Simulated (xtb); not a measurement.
# CH$_{3}$AlCl$_{2}$: frequency calculation (part 1 of 2)

The run: frequency calculation of CH$_{3}$AlCl$_{2}$. Method and program: GFN2-xTB (xtb 6.7.1 later snapshot).

The geometry was optimised with GFN2-xTB.

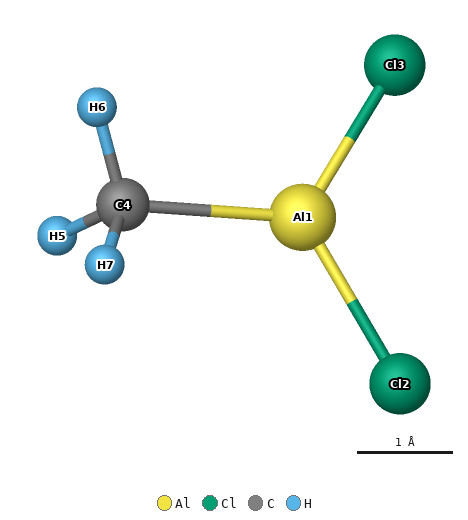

*The structure (ball-and-stick view, seen at a tilt; atoms are numbered from 1 in the order of the input). Sticks mark near contacts.*

Bond lengths as drawn: Al–C 1.99 Å, Al–Cl 2.04 Å and C–H 1.09 Å.

### Key numbers

- outcome: converged
- electrons treated: 24
- total energy: −13.969025 hartree
- dispersion energy: −0.004009 hartree
- basis functions: 37
- HOMO: −11.10 eV
- LUMO: −6.64 eV
- zero-point energy: 0.037389 hartree
- dipole moment: 1.91 D
- wavenumbers, lowest and highest: 10i and 2975 cm⁻¹
- hardware: 1 thread of Arm Neoverse N1, 24 GiB of memory available, shared host
- peak memory: 0.074 GiB

### Notes

Settings chosen away from the usual ones: method = gfn2-xtb; task = frequencies; x = {"symmetry_threshold": 0.05}; geo = {"prev": "A"}.

### Input (start.xyz)
```
7
AlCl2Me
Al     0.500789     0.875148     0.004814
Cl     2.535996     0.916179     0.030989
Cl    -0.480739     2.658013    -0.040836
C     -0.490135    -0.848884     0.007403
H     -0.591683    -1.253517    -1.002620
H     -1.500092    -0.736519     0.405152
H      0.025875    -1.610410     0.595098
```

### File .CHRG
```
0
```

### File .UHF
```
0
```

### File detailed.inp
```
$symmetry
   desy=0.05
$end
```

Launch command:
```bash
xtb start.xyz --gfn 2 --input detailed.inp --hess > out.txt 2> xtb.err
```

### Log
```
* xtb version 6.7.1
   ID    Z sym.   atoms
    1   13 Al     1
    2   17 Cl     2, 3
    3    6 C      4
    4    1 H      5-7

           -------------------------------------------------
          |                Calculation Setup                |
           -------------------------------------------------

          program call               : xtb start.xyz --gfn 2 --input detailed.inp --hess
          coordinate file            : start.xyz
          omp threads                :                     1

           -------------------------------------------------
          |                 G F N 2 - x T B                 |
           -------------------------------------------------

      * Hamiltonian:
        H0-scaling (s, p, d)           1.850000    2.230000    2.230000
        zeta-weighting                 0.500000
      * Dispersion:
        s8                             2.700000
        a1                             0.520000
        a2                             5.000000
        s9                             5.000000
      * Repulsion:
        kExp                           1.500000    1.000000
        rExp                           1.000000
      * Coulomb:
        alpha                          2.000000
        third order                    shell-resolved
        anisotropic                    true
        a3                             3.000000
        a5                             4.000000
        cn-shift                       1.200000
        cn-exp                         4.000000
        max-rad                        5.000000

          ...................................................
          :                      SETUP                      :
          :.................................................:
          :  # basis functions                  37          :
          :  # atomic orbitals                  34          :
          :  # shells                           14          :
          :  # electrons                        24          :
          :  max. iterations                   250          :
          :  Hamiltonian                  GFN2-xTB          :
          :  restarted?                      false          :
          :  GBSA solvation                  false          :
          :  PC potential                    false          :
          :  electronic temp.          300.0000000     K    :
          :  accuracy                    1.0000000          :
          :  -> integral cutoff          0.2500000E+02      :
          :  -> integral neglect         0.1000000E-07      :
          :  -> SCF convergence          0.1000000E-05 Eh   :
          :  -> wf. convergence          0.1000000E-03 e    :
          :  Broyden damping             0.4000000          :
          :  net charge                          0          :
          :  unpaired electrons                  0          :
          ...................................................

 iter      E             dE          RMSdq      gap      omega  full diag
   1    -14.0079875 -0.140080E+02  0.181E+01    4.92       0.0  T
   2    -14.0429208 -0.349333E-01  0.105E+01    4.53       1.0  T
   3    -14.0417018  0.121897E-02  0.278E+00    4.25       1.0  T
   4    -14.0509586 -0.925676E-02  0.830E-01    4.48       1.0  T
   5    -14.0514862 -0.527610E-03  0.680E-01    4.44       1.0  T
   6    -14.0515290 -0.428262E-04  0.198E-01    4.43       1.0  T
   7    -14.0515132  0.157738E-04  0.105E-01    4.49       1.0  T
   8    -14.0515758 -0.625610E-04  0.711E-02    4.45       1.0  T
   9    -14.0515882 -0.123726E-04  0.162E-02    4.46       2.3  T
  10    -14.0515872  0.942022E-06  0.242E-02    4.45       1.6  T
  11    -14.0515887 -0.148610E-05  0.511E-03    4.46       7.4  T
  12    -14.0515888 -0.739192E-07  0.113E-03    4.46      33.4  T
  13    -14.0515888 -0.793186E-09  0.391E-04    4.46      96.6  T
  14    -14.0515888 -0.274124E-09  0.102E-04    4.46     370.8  T

   *** convergence criteria satisfied after 14 iterations ***

         #    Occupation            Energy/Eh            Energy/eV
      -------------------------------------------------------------
         1        2.0000           -1.0490441             -28.5459
       ...           ...                  ...                  ...
         6        2.0000           -0.4770102             -12.9801
         7        2.0000           -0.4536496             -12.3444
         8        2.0000           -0.4481558             -12.1949
         9        2.0000           -0.4440867             -12.0842
        10        2.0000           -0.4440753             -12.0839
        11        2.0000           -0.4324455             -11.7674
        12        2.0000           -0.4079837             -11.1018 (HOMO)
        13                         -0.2441620              -6.6440 (LUMO)
        14                         -0.1667375              -4.5372
        15                         -0.0687388              -1.8705
        16                         -0.0583921              -1.5889
        17                         -0.0423887              -1.1535
       ...                                ...                  ...
        34                          1.2482098              33.9655
      -------------------------------------------------------------
                  HL-Gap            0.1638217 Eh            4.4578 eV
             Fermi-level           -0.3260729 Eh           -8.8729 eV

 SCC (total)                   0 d,  0 h,  0 min,  0.009 sec
 SCC setup                      ...        0 min,  0.000 sec (  1.128%)
 Dispersion                     ...        0 min,  0.000 sec (  0.363%)
 classical contributions        ...        0 min,  0.000 sec (  0.080%)
 integral evaluation            ...        0 min,  0.001 sec ( 12.777%)
 iterations                     ...        0 min,  0.005 sec ( 61.486%)
 molecular gradient             ...        0 min,  0.002 sec ( 22.818%)
 printout                       ...        0 min,  0.000 sec (  1.178%)

         :::::::::::::::::::::::::::::::::::::::::::::::::::::
         ::                     SUMMARY                     ::
         :::::::::::::::::::::::::::::::::::::::::::::::::::::
         :: total energy             -13.969025212814 Eh    ::
         :: gradient norm              0.000006102540 Eh/a0 ::
         :: HOMO-LUMO gap              4.457815601596 eV    ::
         ::.................................................::
         :: SCC energy               -14.051584508173 Eh    ::
         :: -> isotropic ES            0.037753018419 Eh    ::
         :: -> anisotropic ES          0.001298059956 Eh    ::
         :: -> anisotropic XC         -0.002129066828 Eh    ::
         :: -> dispersion             -0.004008594833 Eh    ::
         :: repulsion energy           0.082559295359 Eh    ::
         :: add. restraining           0.000000000000 Eh    ::
         :: total charge              -0.000000000000 e     ::
         :::::::::::::::::::::::::::::::::::::::::::::::::::::

           -------------------------------------------------
          |                Numerical Hessian                |
           -------------------------------------------------
step length          :   0.00500
SCC accuracy         :   0.30000
Hessian scale factor :   1.00000
frozen atoms in %    :   0.00000    0
RMS gradient         :   0.00001
estimated CPU  time      0.00 min

writing file <hessian>, containing the non-mass-weighted Hessian matrix in atomic units (Eₕ/Bohr²).

 projected vibrational frequencies (cm⁻¹)
eigval :       -0.00    -0.00     0.00     0.00     0.00     0.00
eigval :       -9.63   115.03   126.40   194.74   420.84   569.26
eigval :      591.95   652.70   660.65  1286.99  1436.78  1447.11
eigval :     2953.57  2971.58  2974.59
           -------------------------------------------------
          |                Property Printout                |
           -------------------------------------------------

    * Orbital Energies and Occupations

         #    Occupation            Energy/Eh            Energy/eV
      -------------------------------------------------------------
         1        2.0000           -1.0490439             -28.5459
         2        2.0000           -1.0476542             -28.5081
         3        2.0000           -0.5892331             -16.0338
         4        2.0000           -0.5119337             -13.9304
         5        2.0000           -0.4781120             -13.0101
         6        2.0000           -0.4770103             -12.9801
         7        2.0000           -0.4536495             -12.3444
         8        2.0000           -0.4481556             -12.1949
         9        2.0000           -0.4440866             -12.0842
        10        2.0000           -0.4440752             -12.0839
        11        2.0000           -0.4324454             -11.7674
        12        2.0000           -0.4079838             -11.1018 (HOMO)
        13                         -0.2441624              -6.6440 (LUMO)
        14                         -0.1667377              -4.5372
        15                         -0.0687390              -1.8705
        16                         -0.0583921              -1.5889
        17                         -0.0423889              -1.1535
        18                         -0.0342693              -0.9325
        19                          0.0165272               0.4497
        20                          0.0200373               0.5452
        21                          0.0228004               0.6204
        22                          0.0228479               0.6217
        23                          0.0253738               0.6905
       ...                                ...                  ...
        34                          1.2482097              33.9655
      -------------------------------------------------------------
                  HL-Gap            0.1638214 Eh            4.4578 eV
             Fermi-level           -0.3260731 Eh           -8.8729 eV
```

The xtb run behind this (7 atoms in its input) took 0.27 s of wall time on one thread of Arm Neoverse N1. The machine was shared, so the time is rough.
